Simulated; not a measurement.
# Ge₂Si₂N: single-point calculation

The run: single-point calculation of Ge₂Si₂N (slab, 10 atoms in the cell). Method and program: DFT PBE+D3(BJ), scalar-relativistic, plane waves, PAW, PAW set soft_1, no spin polarisation.

Figures and captions count atoms from 1; the log counts them from 0 in places.

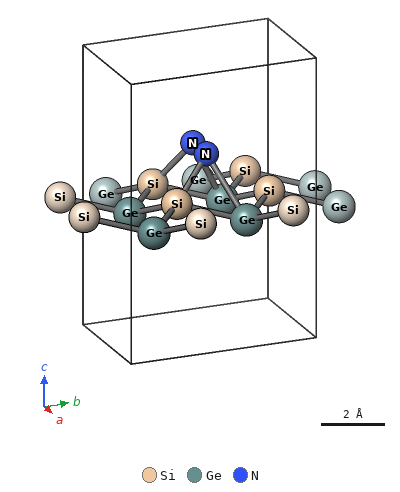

*The input geometry (ball-and-stick view of the cell of the calculation, with the vacuum cut short, seen slightly off an axis; neighbours outside the cell are drawn fainter). An atom can appear more than once, as a periodic image.*

### The input
```yaml
crystal:
  lattice:
    - [7.8413034533, -1.0e-10, 0.0]
    - [-3.9206517266, 6.7907679894, 0.0]
    - [0.0, 0.0, 18.5880094219]
  atoms:
    - { symbol: Si, position: [0.1666666667, 0.3333333333, 0.246826291] }
    - { symbol: Si, position: [0.1666666667, 0.8333333333, 0.246826291] }
    - { symbol: Si, position: [0.6666666667, 0.3333333333, 0.246826291] }
    - { symbol: Si, position: [0.6666666667, 0.8333333333, 0.246826291] }
    - { symbol: Ge, position: [0.3333333333, 0.1666666667, 0.2151924883] }
    - { symbol: Ge, position: [0.3333333333, 0.6666666667, 0.2151924883] }
    - { symbol: Ge, position: [0.8333333333, 0.1666666667, 0.2151924883] }
    - { symbol: Ge, position: [0.8333333333, 0.6666666667, 0.2151924883] }
    - { symbol: "N", position: [0.3597809654, 0.5, 0.3242955867] }
    - { symbol: "N", position: [0.6402190346, 0.5, 0.3242955867] }
basis:
  ecutwfc: 420
kpoints:
  mp_grid: { grid: [6, 6, 1] }
hamiltonian:
  xc: pbe
  pseudopotentials: { kind: paw, paw: { folder: soft_1 } }
  dispersion: d3bj
scf:
  occupations: { method: gaussian, width: 0.1 }
output:
  forces: true
  eigenvalues: true
  write_density: true
  write_potential: true
  elf: true
  volumetric_format: npy
efield:
  axis: 3
  dipole_correction: true
  ramp_width: 0.04
```

Run on 1 thread of Arm Neoverse V2, 24 GiB of memory available, shared host.

Command:
```bash
dft run input.yaml --threads 1 --pin off --max-ram 3072MiB --backend cpu --events-out ev --progress --plain --runs-dir out
```

### Output
```
Engine: dft, aarch64-unknown-linux-gnu
Pseudopotentials: kind: paw
Pseudopotential: Si, paw, valence charge 4, recommended cutoff 420 eV (normal), [file]
Pseudopotential: Ge, paw, valence charge 14, recommended cutoff 420 eV (normal), [file]
Pseudopotential: N, paw, valence charge 5, recommended cutoff 420 eV (normal), [file]
Functional definition: PBE
  parameter kappa = 0.804
  parameter beta = 0.06672455060314922
  exchange = pbe_x(kappa = kappa, mu = beta*pi^2/3)
  correlation = pbe_c(beta = beta)
Crystal: 10 atoms, lattice volume = 989.783 Å³
Basis set: ecut = 420 eV, 19293 PW (Γ), exchange–correlation on 108×108×250 points (8 copies of the dense FFT grid, shifted against one another)
Bands: 51, of which v1, the nominal top of the filled ones, is band 41 counted from 1 (40 counted from 0)
Symmetry: 2 space group operations
Space group: Cm (ITA 8), of the structure as read, at distance tolerance 1.0e-4 Å
k-points: 13 of 36 (time reversal used)
Non-local potential: Si, projectors of the file, l = 0: 2, l = 1: 2, l = 2: 1
Non-local potential: Ge, projectors of the file, l = 0: 2, l = 1: 2, l = 2: 3, l = 3: 1
Non-local potential: N, projectors of the file, l = 0: 2, l = 1: 2, l = 2: 1
PAW form: soft (Blöchl's): semilocal exchange-correlation on the pseudo side does not see the compensation charge
PAW one-centre angular grid: Si, 110 points (default); XC on 64 Gauss nodes
PAW one-centre angular grid: Ge, 590 points (default); XC on 64 Gauss nodes
PAW one-centre angular grid: N, 110 points (default); XC on 64 Gauss nodes
Initial density: superposition of atomic densities (neutral atoms: chi_scale 0, normalization atom)
Initial wavefunctions: pseudopotential atomic-orbital guess
Functional: x = pbe(κ = 0.804, μ = 0.2195149727645171), c = pbe(β = 0.06672455060314922)
SCF iter   1: F=—  HF=-20484.823690 eV  |F-HF|=—  |Δ(HF+E_count)|=         —  Δρ=3.43e-2  dr2=2.71e1  ethr=3.10e-3  p=-0.000 e·Å  D=-3.41e-7 V/Å  ΔV_dip=0.00 eV  dr2_dipole=1.81e0  V_vac-E_F(+/−)=6.71/6.71 eV  ⟨swp⟩=12.1  Hψ=3386  notcnv=0  defer=1
efield: sawtooth ramp at fractional position 0.7497 (placed from the atoms, in the widest stretch of the axis that holds none; the zero of the levels goes with the place), width 0.0400; the density the first Hamiltonian is built on has a dipole p = -0.000 e·Å; the dipole correction subtracts the counter field D = -3.41e-7 V/Å, which shifts the + side's vacuum level by +0.00 eV against the − side's; the planar-averaged density in the ramp window peaks in size at 3.7e-7 e/Å³
preconditioner: auto → LDOS  [metal: Δε(μ)=0.006 eV  Ē_g=6.846 eV  σ=0.100 eV  W_gap=0.04  n_scr=94 (ndim 8)  ℏωp=7.3 eV  f_vac=0.702  D(μ)=7.66/eV (n_scr^D=36)  β→1.0]
SCF iter   2: F=—  HF=-20482.096409 eV  |F-HF|=—  |Δ(HF+E_count)|=    2.73e0  Δρ=1.78e-2  dr2=2.42e0  ethr=3.10e-3  p=-0.484 e·Å  D=-8.85e-2 V/Å  ΔV_dip=1.65 eV  dr2_dipole=1.19e-1  V_vac-E_F(+/−)=6.07/4.43 eV  ⟨swp⟩=3.8  Hψ=1241  notcnv=0  defer=43
preconditioner: auto → Resta (q_TF=auto, 1.801 Å⁻¹)  ε∞=2.1  [insulator: Δε(μ)=0.438 eV  Ē_g=7.420 eV  σ=0.100 eV  W_gap=1.00  n_scr=94 (ndim 8)  ℏωp=7.6 eV  f_vac=0.715  D(μ)=0.05/eV (n_scr^D=0)  ε∞_Penn≈2.1  vacuum switching on, ρ_ref=4.0e-3 e/Å³  β→0.5]
SCF iter   3: F=—  HF=-20482.275626 eV  |F-HF|=—  |Δ(HF+E_count)|=   1.79e-1  Δρ=1.14e-2  dr2=2.63e0  ethr=2.95e-3  p=-0.419 e·Å  D=-7.67e-2 V/Å  ΔV_dip=1.43 eV  dr2_dipole=1.24e-1  V_vac-E_F(+/−)=5.93/4.50 eV  ⟨swp⟩=3.2  Hψ=984  notcnv=0  defer=43
SCF iter   4: F=—  HF=-20482.061016 eV  |F-HF|=—  |Δ(HF+E_count)|=   2.15e-1  Δρ=3.65e-3  dr2=2.86e-1  ethr=2.95e-3  p=-0.319 e·Å  D=-5.83e-2 V/Å  ΔV_dip=1.08 eV  dr2_dipole=2.64e-2  V_vac-E_F(+/−)=6.00/4.92 eV  ⟨swp⟩=3.1  Hψ=932  notcnv=0  defer=41
SCF iter   5: F=—  HF=-20482.053072 eV  |F-HF|=—  |Δ(HF+E_count)|=   7.94e-3  Δρ=1.24e-3  dr2=2.68e-2  ethr=3.49e-4  p=-0.384 e·Å  D=-7.02e-2 V/Å  ΔV_dip=1.31 eV  dr2_dipole=5.44e-4  V_vac-E_F(+/−)=5.96/4.65 eV  ⟨swp⟩=2.0  Hψ=744  notcnv=0  defer=41
SCF iter   6: F=—  HF=-20482.058936 eV  |F-HF|=—  |Δ(HF+E_count)|=   5.86e-3  Δρ=4.68e-4  dr2=1.98e-3  ethr=3.26e-5  p=-0.391 e·Å  D=-7.15e-2 V/Å  ΔV_dip=1.33 eV  dr2_dipole=2.68e-6  V_vac-E_F(+/−)=5.92/4.59 eV  ⟨swp⟩=2.0  Hψ=754  notcnv=0  defer=41
SCF iter   7: F=—  HF=-20482.060019 eV  |F-HF|=—  |Δ(HF+E_count)|=   1.08e-3  Δρ=1.44e-4  dr2=3.78e-4  ethr=2.41e-6  p=-0.390 e·Å  D=-7.12e-2 V/Å  ΔV_dip=1.32 eV  dr2_dipole=2.05e-6  V_vac-E_F(+/−)=5.89/4.57 eV  ⟨swp⟩=2.0  Hψ=895  notcnv=0  defer=41
SCF iter   8: F=—  HF=-20482.060032 eV  |F-HF|=—  |Δ(HF+E_count)|=   1.32e-5  Δρ=6.89e-5  dr2=1.47e-4  ethr=4.61e-7  p=-0.392 e·Å  D=-7.16e-2 V/Å  ΔV_dip=1.33 eV  dr2_dipole=1.10e-5  V_vac-E_F(+/−)=5.89/4.56 eV  ⟨swp⟩=2.0  Hψ=819  notcnv=0  defer=41
SCF iter   9: F=—  HF=-20482.060046 eV  |F-HF|=—  |Δ(HF+E_count)|=   1.37e-5  Δρ=2.91e-5  dr2=6.79e-6  ethr=1.80e-7  p=-0.391 e·Å  D=-7.14e-2 V/Å  ΔV_dip=1.33 eV  dr2_dipole=2.33e-7  V_vac-E_F(+/−)=5.89/4.56 eV  ⟨swp⟩=2.0  Hψ=759  notcnv=0  defer=41
SCF iter  10: F=—  HF=-20482.060141 eV  |F-HF|=—  |Δ(HF+E_count)|=   9.56e-5  Δρ=6.95e-6  dr2=4.87e-7  ethr=8.29e-9  p=-0.391 e·Å  D=-7.15e-2 V/Å  ΔV_dip=1.33 eV  dr2_dipole=2.27e-9  V_vac-E_F(+/−)=5.89/4.56 eV  ⟨swp⟩=2.0  Hψ=912  notcnv=0  defer=41
SCF iter  11: F=—  HF=-20482.060145 eV  |F-HF|=—  |Δ(HF+E_count)|=   3.34e-6  Δρ=2.94e-6  dr2=2.46e-7  ethr=1.22e-10  p=-0.391 e·Å  D=-7.15e-2 V/Å  ΔV_dip=1.33 eV  dr2_dipole=7.79e-9  V_vac-E_F(+/−)=5.89/4.56 eV  ⟨swp⟩=23.8  Hψ=6221  notcnv=0
SCF iter  12: F=-20482.060145 eV  HF=-20482.060145 eV  |F-HF|=1.64e-8  |Δ(HF+E_count)|=   8.10e-8  Δρ=9.36e-7  dr2=1.14e-8  ethr=1.22e-10  p=-0.391 e·Å  D=-7.15e-2 V/Å  ΔV_dip=1.33 eV  dr2_dipole=8.57e-10  V_vac-E_F(+/−)=5.89/4.56 eV  ⟨swp⟩=9.8  Hψ=4889  notcnv=0
SCF 1 converged in 12 iterations: F = -20482.060145 eV  dr2 = 1.14e-8
  greatest PAW one-centre occupation: 0.998 electrons in one spin orbital (limit 2), on the Ge atom at site 7 (counted from 0), in its partial waves of l = 2
```

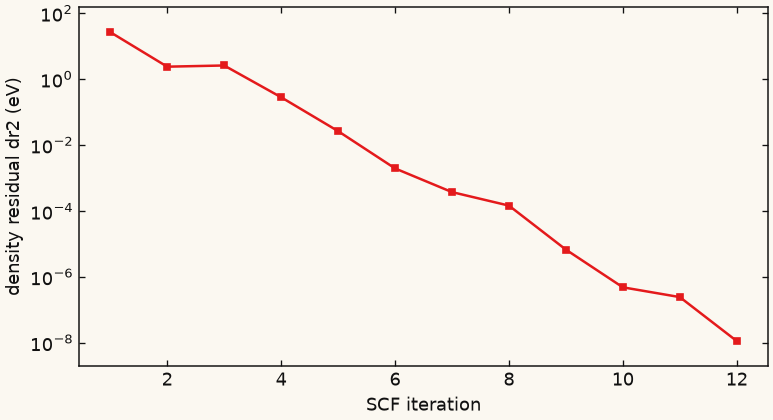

*Convergence of the self-consistent field: density residual dr2 against the SCF iteration.*

The residual falls almost steadily, with no more than small rises.

```
WARN: The output density's exchange-correlation potential varies sharply where the density is thin. Do not read a vacuum level from v_tot or v_xc, or from such a field of the output density. On a cell that repeats whose density bears no net charge and no dipole along the vacuum's axis use v_es (v_loc + v_h of the components); under efield.dipole_correction with no amplitude use v_es + v_field, which holds any external_charges[].barrier, or the levels of the report's work_function block, which leave it out; under a non-zero efield.amplitude the vacuum is tilted and has no level; on a cell that repeats and bears such a dipole with no correction it is tilted too, and efield.dipole_correction with no amplitude gives each side of its ramp a level where efield: is served; in a cell that repeats whose density bears a net charge (total_charge, or a fill off its count) it is curved and has none; of a slab under crystal.periodic whose density bears no net charge use v_es, which has a level on each side, short of where the two are joined; of another it falls or rises all the way out and has none; of a slab beside external_charges read slab_vacuum_level instead, which it has where they leave it neutral. The grid or the basis barely resolves most such structure, and the values can differ between equally converged runs; as a rule a tighter scf.convergence.dr2_threshold does not remove it. Where the density itself ripples (under the LDA too) a higher basis.ecutwfc lessens it. The files hold the spikes' plane waves up to the density's cutoff. Files: v_tot_of_output_density and the like, and their columns of v_z.tsv (output.write_potential); v_xc_of_output_density and the like, and their columns of v_comp_z.tsv (output.write_potential_components). Measured: with its Gaussian average of σ = 0.25 Å subtracted twice, the exchange-correlation potential is over 0.1 eV at 1 of the grid points where the equally averaged density (valence and model cores) is under 1e-3 e/Å³, and 0.100 eV at the most among them, at an averaged density of 8.5e-8 e/Å³. See output.write_potential in the manual, Limitations
SCF converged after 12 iterations
Free energy (F): -20482.060145 eV
Harris-Foulkes:  -20482.060145 eV  (|F-HF|=1.64e-8)
Internal energy: -20482.059992 eV  (E = F + TS)
E sigma→0 (E₀):  -20482.060068 eV
Entropy (-TS):   -0.000153 eV (-0.015 meV/atom)
Fermi energy:    -2.902590 eV
Dipole field:    D = -0.071503 V/Å  (p = -0.391116 e·Å, saw-weighted, corrected)
Work function:   Φ+ = 5.8859 eV   Φ− = 4.5568 eV
Levels:          The Fermi level and band energies are counted from a zero that moves with the ramp; work functions are not
--- Per-component energies (eV) ---
  E_band       = -1430.618142
  E_kinetic    = 758.687190
  E_local      = -35933.839867  (includes V_loc(G=0)·N_el)
  E_nonlocal   = 1029.969421
  E_hartree    = 17250.582216
  E_xc         = -619.798502
  E_vxc        = -585.686954  (∫ρ·V_xc dr)
  E_paw        = -10344.848378  (= ΣΔE_a)
  E_vpaw       = -1197.116197  (= ΣTr[D̂ρ^β])
  E_aug_tail   = 0.001652  (compensation charges beyond the density's cutoff)
  E_efield     = 0.013983  (sawtooth field / dipole correction)
  E_vefield    = -3.794620  (∫n·V_field dr)
  E_ewald      = 7378.671492
  E_disp       = -1.499198  (pairwise vdW)
  E_smearing   = -0.000153  (= −TS)
  E_closure    = -0.000000  (closes the sum)
  Σ components = -20482.060145   (vs F -20482.060145, Δ=0.00e0)
--- Forces (eV/Å), atoms counted from 1 ---
  atom   1  Si     1.83297739     1.25515774     1.89758380
  atom   2  Si     0.00000000     0.92201239     0.29982927
  atom   3  Si    -1.83297739     1.25515774     1.89758380
  atom   4  Si    -0.00000000    -0.41278153     0.35601970
  atom   5  Ge    -0.00000000    -1.20795196    -0.33882150
  atom   6  Ge     0.25206380    -0.11273489     0.03756474
  atom   7  Ge    -0.00000000    -0.32257299    -0.13699695
  atom   8  Ge    -0.25206380    -0.11273489     0.03756474
  atom   9  N      0.06792787    -0.63176949    -2.02518044
  atom  10  N     -0.06792787    -0.63176949    -2.02518044
  max |Σ_I F_I| component: 3.33e-5 eV/Å
--- Band table (eV; the first three rows and the last of 13) ---
  k-point 0: bands = ["-27.3022", "-27.2870", "-27.2692", "-27.2678", "-27.2451", "-27.2441", "-27.2395", "-27.2212", "-27.2205", "-27.2099", "-27.2069", "-27.1597", "-27.1557", "-27.1410", "-27.1347", "-27.1346", "-27.1126", "-27.1066", "-27.0546", "-27.0531", "-16.9865", "-15.7653", "-13.7073", "-12.1331", "-12.0003", "-11.3920", "-10.2438", "-10.0953", "-9.7436", "-6.6017", "-5.8134", "-5.5502", "-5.2943", "-5.2192", "-4.8734", "-4.7957", "-4.6325", "-3.9979", "-3.6476", "-3.4166", "-3.1447", "-2.5767", "-2.4604", "-1.9247", "-1.7102", "-1.4553", "-1.0952", "-0.9588", "-0.3385", "-0.1043", "-0.0408"]
  k-point 1: bands = ["-27.3022", "-27.2870", "-27.2691", "-27.2678", "-27.2451", "-27.2442", "-27.2395", "-27.2212", "-27.2205", "-27.2099", "-27.2069", "-27.1597", "-27.1557", "-27.1409", "-27.1349", "-27.1346", "-27.1126", "-27.1066", "-27.0546", "-27.0532", "-16.9820", "-15.7667", "-13.6706", "-12.3542", "-12.0156", "-11.4273", "-10.0210", "-9.9880", "-9.5031", "-6.6796", "-5.9534", "-5.8317", "-5.4956", "-5.2848", "-4.9524", "-4.7104", "-4.5017", "-4.0694", "-3.9425", "-3.5626", "-3.4781", "-2.3567", "-2.3055", "-1.8021", "-1.3544", "-1.1623", "-0.9216", "-0.7346", "-0.4248", "0.0692", "0.1550"]
  k-point 2: bands = ["-27.3021", "-27.2868", "-27.2690", "-27.2678", "-27.2451", "-27.2442", "-27.2395", "-27.2212", "-27.2206", "-27.2098", "-27.2069", "-27.1597", "-27.1558", "-27.1407", "-27.1352", "-27.1346", "-27.1126", "-27.1066", "-27.0547", "-27.0533", "-16.9729", "-15.7695", "-13.5666", "-12.7364", "-12.0380", "-11.4880", "-9.7643", "-9.7426", "-8.7617", "-6.9966", "-6.3692", "-6.3385", "-5.7666", "-5.3716", "-5.1397", "-4.7156", "-4.5175", "-4.1771", "-4.0145", "-3.7556", "-3.4972", "-2.4705", "-2.2290", "-1.5500", "-1.0221", "-0.9205", "-0.5988", "-0.3559", "-0.2431", "0.5744", "0.9198"]
  k-point 12: bands = ["-27.3020", "-27.2869", "-27.2690", "-27.2677", "-27.2450", "-27.2418", "-27.2418", "-27.2209", "-27.2208", "-27.2085", "-27.2083", "-27.1581", "-27.1574", "-27.1382", "-27.1375", "-27.1348", "-27.1126", "-27.1066", "-27.0548", "-27.0533", "-16.9561", "-15.8216", "-13.2083", "-12.9273", "-12.3025", "-11.6652", "-10.0568", "-8.8245", "-8.1896", "-7.0966", "-6.8832", "-6.3453", "-5.9731", "-5.6433", "-5.1204", "-4.9459", "-4.7836", "-4.5833", "-4.2444", "-3.5913", "-3.1437", "-2.6676", "-2.0921", "-1.6529", "-0.7677", "-0.6549", "-0.1258", "0.1685", "0.5120", "0.8336", "1.3270"]
```

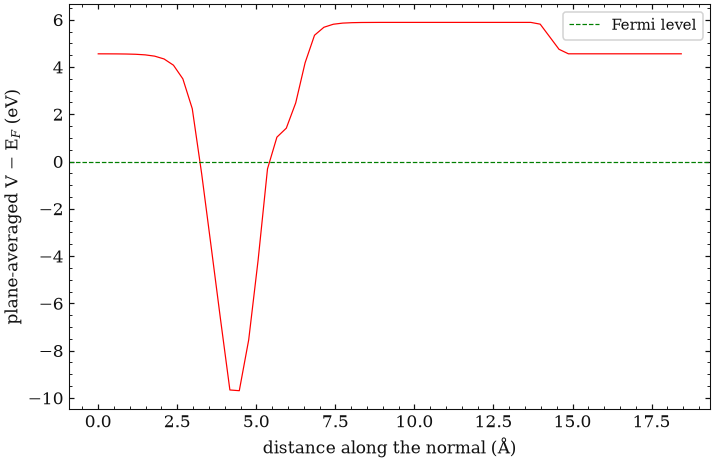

*Plane average of the electrostatic potential energy of an electron across the cell, from the Fermi level.*

The vacuum level lies 5.89 eV above the Fermi level on the upper side and 4.56 eV on the lower.

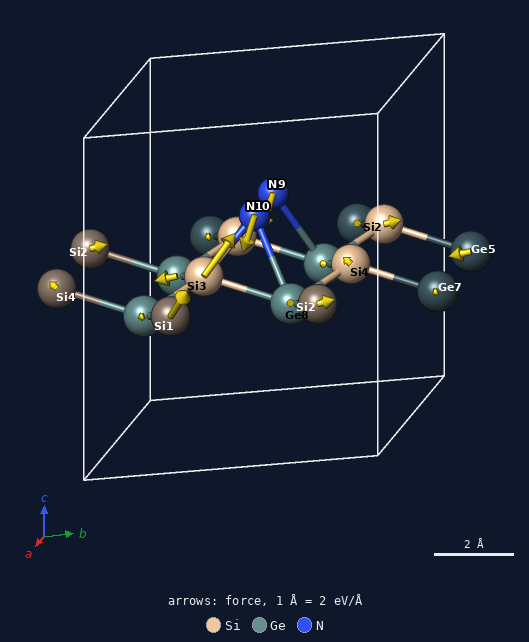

*Forces on the atoms as yellow arrows (ball-and-stick view of the cell of the calculation, with the vacuum cut short, seen slightly off an axis; neighbours outside the cell are drawn fainter; atoms are numbered from 1 in the order of the input).*

The largest act on Si1, Si3 (2.92 eV/Å); N9, N10 (2.12 eV/Å); Ge5 (1.25 eV/Å); Si2 (0.97 eV/Å). The geometry is not a stationary point of this energy.

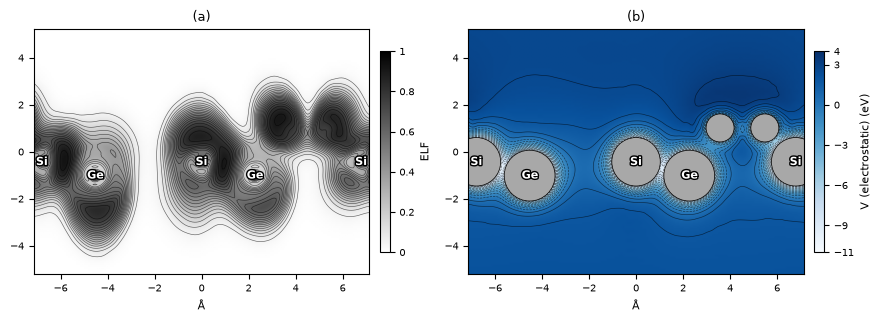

*(a) ELF; (b) electrostatic potential (local pseudopotential plus Hartree) felt by an electron on the (110) plane of the calculation cell, a cut from vacuum to vacuum. Grey discs, where drawn, cover atomic cores.*

The strong features right at Ge lie inside the PAW spheres (semicore, d or f shells) and say nothing about bonding. The fields are those of the smooth PAW valence density.

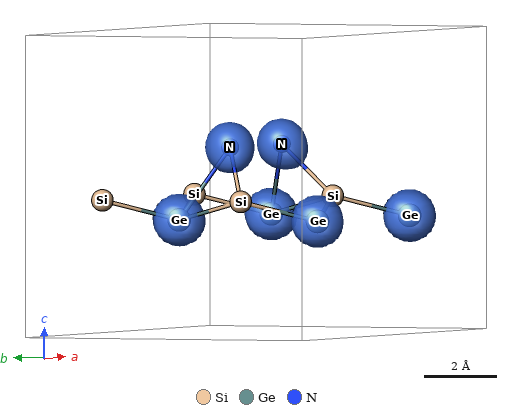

*Isosurface of the valence charge density (pseudo) at 1 e/Å³ (blue), seen at an oblique angle. Sticks mark near contacts.*

At this value the density breaks into separate islands; it holds about 55 % of the electrons treated as valence (semicore included). It is pinched off along the Si–N (2.02 Å), Si–Ge (2.34 Å) and Ge–N (2.48 Å) contacts. On the grid the lowest density along these lines, outside the cores, is 0.5 e/Å³ (Si–N, 2.02 Å), 0.54 e/Å³ (Si–Ge, 2.34 Å) and 0.32 e/Å³ (Ge–N, 2.48 Å).

### Key numbers

```csv
quantity,value
outcome,converged
electrons treated,82
free energy,−20482.0601 eV
"work function, top face",5.89 eV
"work function, bottom face",4.56 eV
Fermi energy,−2.903 eV
gap on the k-point mesh,0.45 eV
work function (upper face),5.89 eV
largest force (length of the vector),2.922 eV/Å
wall time,76 s
peak memory,1 GiB
```

The program warns: the exchange-correlation potential is rough where the density is thin.
